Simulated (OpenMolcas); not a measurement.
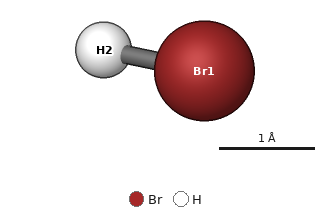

**Figure 1.** The structure as given in the input (ball-and-stick view, seen at a tilt; atoms are numbered from 1 in the order of the input). Bond lengths as drawn: Br–H 1.28 Å.

## Excited-state calculation of HBr (part 1 of 3)

HBr, SMILES Br, computed with MC-PDFT (ftrevPBE)/ANO-RCC-VDZ, DKH2 (OpenMolcas 26.06).

The atoms were displaced at random from an optimised geometry.

The input
```
* BrH MC-PDFT

&GATEWAY
  Coord
  2
  angstrom
  Br      -0.539823       0.137066      -0.365065
  H        0.457449      -0.232644       0.352487
  Basis=ANO-RCC-VDZ
  Group=NoSym
  RICD

&SEWARD

&RASSCF
  FileOrb=$CurrDir/step2.RasOrb
  Spin=1
  Nactel=8 0 0
  Inactive=14
  Ras2=5
  CIRoot=5 5 1
  OrbListing=Nothing

&MCPDFT
  KSDFT=FT:revPBE
```

Machine: 1 thread of Intel Xeon @ 2.50GHz (Skylake/Cascade Lake), 160 GiB of memory available, shared host.

Launch command:
```bash
export MOLCAS_MEM=1860
pymolcas step4.inp > step4.log
```

The program's output
```
--- Start Module: gateway ---

                                              &GATEWAY

                       available to each process: 1.9 GB of memory, 1 thread

++    Symmetry information:
      ---------------------

                    Character Table for C1

                             E
                    a        1  x, y, xy, Rz, z, xz, Ry, yz, Rx, I
--

++    Basis set information:
      ----------------------

      Basis set label: BR.ANO-RCC...5S4P1D.

      Electronic valence basis set:
      ------------------
      Associated Effective Charge  35.000000 au
      Associated Actual Charge     35.000000 au
      Nuclear Model: Point charge

      Shell  nPrim  nBasis  Cartesian Spherical Contaminant
         s      20       5        X
         p      17       4        X
         d      11       1                 X

      Basis set label: H.ANO-RCC...2S.

      Electronic valence basis set:
      ------------------
      Associated Effective Charge   1.000000 au
      Associated Actual Charge      1.000000 au
      Nuclear Model: Point charge

      Shell  nPrim  nBasis  Cartesian Spherical Contaminant
         s       8       2        X
--

++    Molecular structure info:
      -------------------------

                    ************************************************
                    **** Cartesian Coordinates / bohr, angstrom ****
                    ************************************************

     Center  Label                x              y              z                     x              y              z
        1      BR1             -1.020118       0.259017      -0.689873             -0.539823       0.137066      -0.365065
        2      H2               0.864453      -0.439633       0.666104              0.457449      -0.232644       0.352487
--

            Nuclear Potential Energy             14.43572904 au

--- Stop Module: gateway /rc=_RC_ALL_IS_WELL_ ---
--- Module gateway spent 3 seconds ---

--- Start Module: seward ---

                                              &SEWARD

                       available to each process: 1.9 GB of memory, 1 thread

               SEWARD will generate:
                  Multipole Moment integrals up to order  2
                  Kinetic Energy integrals
                  Nuclear Attraction integrals (point charge)
                  One-Electron Hamiltonian integrals
                  Velocity integrals
                  Relativistic Douglas-Kroll-Hess integrals:
                    - Parametrization         : EXP
                    - DKH order of Hamiltonian: 2
                    - DKH order of Properties : 0
                         - multipole moment operators
                         - electric potential operators
                         - contact operators
                  Orbital angular momentum around ( -0.9964   0.2502  -0.6728 )
                  Velocity quadrupole around ( -0.9964   0.2502  -0.6728 )
                  Atomic mean-field integrals
                  RI decomposed two-electron repulsion integrals stored Cholesky style
                   - acCD auxiliary basis
                   - CD Threshold:   1.00E-04

                   Integrals are discarded if absolute value <: 1.00E-14
                   Integral cutoff threshold is set to       <: 1.00E-16

            Nuclear Potential Energy             14.43572904 au

      Basis set specifications :
      Symmetry species         a
      Basis functions           24

--- Stop Module: seward /rc=_RC_ALL_IS_WELL_ ---
--- Module seward spent 1 second ---

--- Start Module: rasscf ---

                                              &RASSCF

                       available to each process: 1.9 GB of memory, 1 thread

      Header of the ONEINT file:
      --------------------------

      OrdInt status: non-squared

      Cartesian coordinates in angstrom:
      -----------------------------------------------------
      No.  Label        X            Y            Z
      -----------------------------------------------------
       1   BR1       -0.53982300   0.13706600  -0.36506500
       2   H2         0.45744900  -0.23264400   0.35248700
      -----------------------------------------------------
      Nuclear repulsion energy =   14.43572904

++    Wave function specifications:
      -----------------------------

      Number of closed shell electrons          28
      Number of electrons in active shells       8
      Max number of holes in RAS1 space          0
      Max nr of electrons in RAS3 space          0
      Number of inactive orbitals               14
      Number of active orbitals                  5
      Number of secondary orbitals               5
      Spin quantum number                      0.0
      State symmetry                             1
--

++    Orbital specifications:
      -----------------------

      Symmetry species                           1
                                                 a
      Frozen orbitals                            0
      Inactive orbitals                         14
      Active orbitals                            5
      RAS1 orbitals                              0
      RAS2 orbitals                              5
      RAS3 orbitals                              0
      Secondary orbitals                         5
      Deleted orbitals                           0
      Number of basis functions                 24
--

++    CI expansion specifications:
      ----------------------------

      Number of CSFs                            15
      Number of spin combinations               15
      Number of determinants                    25
      Number of root(s) required                 5
      Root chosen for geometry opt.              5
      CI roots used                              1     2     3     4     5
      weights                                0.200 0.200 0.200 0.200 0.200
      highest root included in the CI            5
      max. size of the explicit Hamiltonian     15
--

++    Optimization specifications:
      ----------------------------

      RASSCF algorithm: LK RI/DF
      Maximum number of macro iterations       200
      Maximum number of SX iterations          100
      Threshold for RASSCF energy            1.000E-08
      Threshold for max MO rotation          1.000E-01
      Threshold for max BLB element          1.000E-04
      Level shift parameter                  5.000E-01
      Make Quasi-Newton update
--

      The MO-coefficients are taken from the file:
      step2.RasOrb
      Title: RASSCF average (pseudo-natural) orbitals

      Total molecular charge    0.00

      ************************************************************************************************************************
      *                                            Wave function control section                                             *
      ************************************************************************************************************************

                                         RASSCF iterations: Energy and convergence statistics
                                         ----------------------------------------------------

          iter iter root      energy       change     param      element    value   shift minimum  type update hh:mm:ss
 Nr of preliminary CI iterations:   1
      Total energies have been shifted. Add                -2000.00 au
        1   1    9    0  -604.51548680    0.00E+00   3.16E-02   16  20 1  4.29E-02*  0.00   0.00    SX    NO    0:00:00
        2   1    8    0  -604.52302606   -7.54E-03*  2.15E-02   19  23 1 -1.39E-02*  0.00   0.00    SX    NO    0:00:00
        3   1    7    0  -604.52397609   -9.50E-04* -1.08E-02   19  23 1 -7.00E-03*  0.00   0.00    SX    NO    0:00:00
        4   1    7    0  -604.52416857   -1.92E-04* -5.38E-03   19  23 1 -3.49E-03*  0.00   0.00    SX    NO    0:00:00
        5   1    7    0  -604.52421345   -4.49E-05* -5.18E-03   19  23 1 -1.72E-03*  0.00   1.98    LS   YES    0:00:00
        6   1    6    0  -604.52422783   -1.44E-05* -4.48E-04   19  24 1 -3.79E-04*  0.00   1.01    QN   YES    0:00:00
        7   1    5    0  -604.52422819   -3.55E-07* -3.34E-04   19  24 1 -1.49E-04*  0.00   1.75    LS   YES    0:00:00
        8   1    5    0  -604.52422824   -5.18E-08*  6.76E-05   16  24 1  6.33E-05   0.00   0.78    QN   YES    0:00:00
        9   1    4    0  -604.52422825   -1.38E-08*  3.30E-05   16  24 1  1.43E-05   0.00   1.20    QN   YES    0:00:00
       10   1    3    0  -604.52422826   -1.34E-09  -1.68E-05   19  20 1 -5.09E-06   0.00   1.19    QN   YES    0:00:00
      Convergence after 10 iterations
       11   1    3    0  -604.52422826   -1.12E-10  -1.68E-05   16  24 1 -1.21E-06   0.00   1.19    QN   YES    0:00:00

      ************************************************************************************************************************
                                                      Wave function printout:
                       occupation of active orbitals, and spin coupling of open shells (u,d: Spin up or down)
      ************************************************************************************************************************

      Note: transformation to natural orbitals
      has been made, which may change the order of the CSFs.

      printout of CI-coefficients larger than  0.05 for root  1
      energy=   -2604.851354
      conf/sym  11111     Coeff  Weight
             1  22220   0.99217 0.98440
             7  2u22d   0.11516 0.01326

      printout of CI-coefficients larger than  0.05 for root  2
      energy=   -2604.596399
      conf/sym  11111     Coeff  Weight
             2  222ud  -0.34262 0.11739
             3  22u2d  -0.93838 0.88055

      printout of CI-coefficients larger than  0.05 for root  3
      energy=   -2604.596399
      conf/sym  11111     Coeff  Weight
             2  222ud   0.93838 0.88055
             3  22u2d  -0.34262 0.11739

      printout of CI-coefficients larger than  0.05 for root  4
      energy=   -2604.394239
      conf/sym  11111     Coeff  Weight
             1  22220  -0.11366 0.01292
             7  2u22d   0.99227 0.98459

      printout of CI-coefficients larger than  0.05 for root  5
      energy=   -2604.182749
      conf/sym  11111     Coeff  Weight
             4  22202   0.09298 0.00864
             5  22ud2   0.99132 0.98271
             6  22022  -0.09298 0.00864

      Natural orbitals and occupation numbers for root  1
      sym 1:   1.999810   1.996859   1.999794   1.999794   0.003743

      Natural orbitals and occupation numbers for root  2
      sym 1:   2.000000   2.000000   1.000000   2.000000   1.000000

      Natural orbitals and occupation numbers for root  3
      sym 1:   2.000000   2.000000   2.000000   1.000001   0.999999

      Natural orbitals and occupation numbers for root  4
      sym 1:   1.999987   1.122937   2.000000   2.000000   0.877077

      Natural orbitals and occupation numbers for root  5
      sym 1:   2.000000   2.000000   1.000000   1.000000   2.000000

      ************************************************************************************************************************
      *                                                    Final results                                                     *
      ************************************************************************************************************************

++    Final optimization conditions:
      ------------------------------

      Average CI energy                           -2604.52422826
      RASSCF energy for state  5                  -2604.18274931
      Super-CI energy                                -0.00000000
      RASSCF energy change                           -0.00000000
      Max change in MO coefficients              -1.285E-05
      Max non-diagonal density matrix element    -1.683E-05
      Maximum BLB matrix element                 -1.212E-06
      (orbital pair  16,  24 in symmetry   1)
      Norm of electronic gradient            2.094E-01
--

      Final state energy(ies):
      ------------------------

::    RASSCF root number  1 Total energy:  -2604.85135446
::    RASSCF root number  2 Total energy:  -2604.59639944
::    RASSCF root number  3 Total energy:  -2604.59639944
::    RASSCF root number  4 Total energy:  -2604.39423862
::    RASSCF root number  5 Total energy:  -2604.18274931
      Von Neumann Entropy (Root   1) =  0.01966

      Mulliken population analysis for root number:  1
      -----------------------------------------------

++    Molecular charges:
      ------------------

      Mulliken charges per centre
      ---------------------------

                BR1     H2
      Total   35.0390  0.9610

      N-E     -0.0390  0.0390

      Total electronic charge=   36.000000

      Total            charge=   -0.000000
--

      Expectation values of various properties for root number:  1
      -----------------------------------------------------------

++    Molecular properties:
      ---------------------
```

Time and hardware: the OpenMolcas run behind this (2 atoms in its input) needed 9.3 s of wall time on one thread of Intel Xeon Platinum 8259CL (Skylake/Cascade Lake). The machine was shared with other jobs.
